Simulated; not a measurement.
## Electronic structure of CaScC₄N₄ in real space

```xyz
10
Lattice="8.2824 0.0000 0.0000 0.0000 8.2824 0.0000 0.0000 0.0000 4.2109" Properties=species:S:1:pos:R:3 pbc="T T T"
Ca    0.0000    0.0000    0.0000
Sc    4.1412    4.1412    0.0000
C     1.7674    6.5150    0.0000
C     6.5150    1.7674    0.0000
C     1.7674    1.7674    0.0000
C     6.5150    6.5150    0.0000
N     2.5952    5.6872    0.0000
N     5.6872    2.5952    0.0000
N     2.5952    2.5952    0.0000
N     5.6872    5.6872    0.0000
```

Space group P4/mmm; a structure generated by program, which may or may not match a known phase; spin-polarised.

The calculation used DFT PBE, scalar-relativistic, plane waves, PAW.

In a PAW calculation such maps are meaningful between the atoms, not at the nuclei.

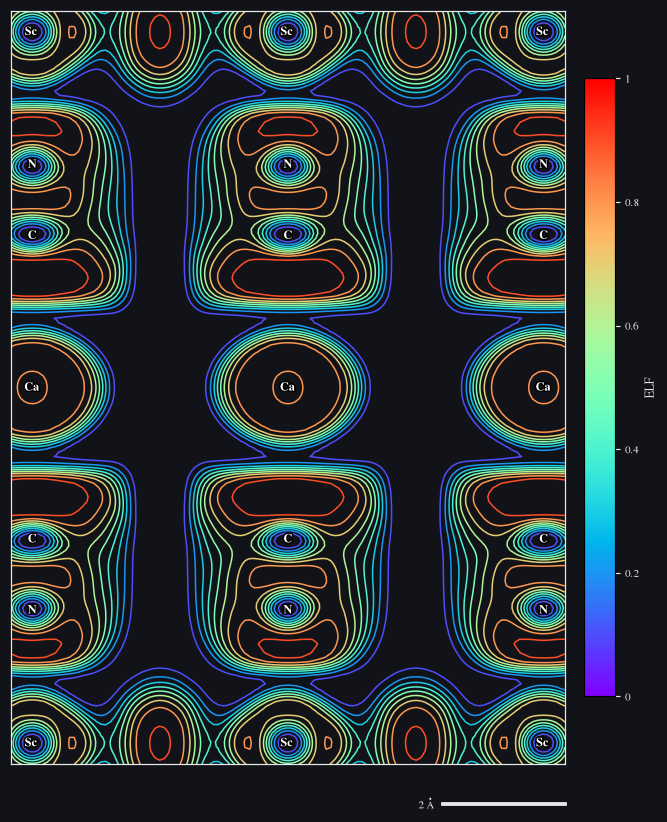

Figure 1. Electron localisation function on the (110) plane of the conventional cell.

### Describe what can be read from this map.

The plane passes through Ca, Sc, C and N nuclei.
C–N (1.17 Å): the ELF peaks at about 0.85 between the atoms.
Sc–N (2.19 Å): the ELF peaks at about 0.90 in the valence shell of N, 0.7 Å from its nucleus, and is about 0.20 at the midpoint: no shared electron pair shows on this line.
Ca–C (2.50 Å): the ELF peaks at about 1 in the valence shell of C, 0.7 Å from its nucleus, and is about 0.20 at the midpoint: no localised pair shows between them.
The features right at Ca and Sc lie inside the PAW spheres, where the map follows smoothed inner orbitals and isn't to be read closely.

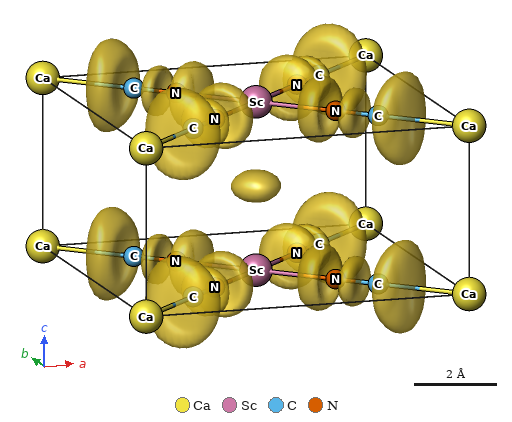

Figure 2. Isosurface of the electron localisation function at 0.8 (yellow), seen slightly off an axis. Only the valence region is drawn (cores and ρ < 0.01 e/Å³ removed). Sticks mark near contacts.

### Describe the localisation domains.

The ELF exceeds this value in four regions between bonded C–N atoms, four lobes of the valence shell of C pointing towards Ca, four lobes of the valence shell of N pointing towards Sc and one pocket between the atoms, centred on no nucleus (multi-centre or interstitial), counted in one cell of 10 atoms. Regions shared between cells count once.

### Does the calculation give a band gap?

It is gapless in this calculation (a metal or semimetal).

Timing: the run behind this (10 atoms in its input, 2 SCF iterations) needed 4 min on one thread of Intel Xeon 6975P-C (Granite Rapids), with a peak memory of 1.9 GiB. The command was `dft run input.yaml --threads 1 --pin off --max-ram 2560MiB --backend cpu --events-out ev --progress --plain --runs-dir out`. The host was shared, so the time is rough. The program was a development build.
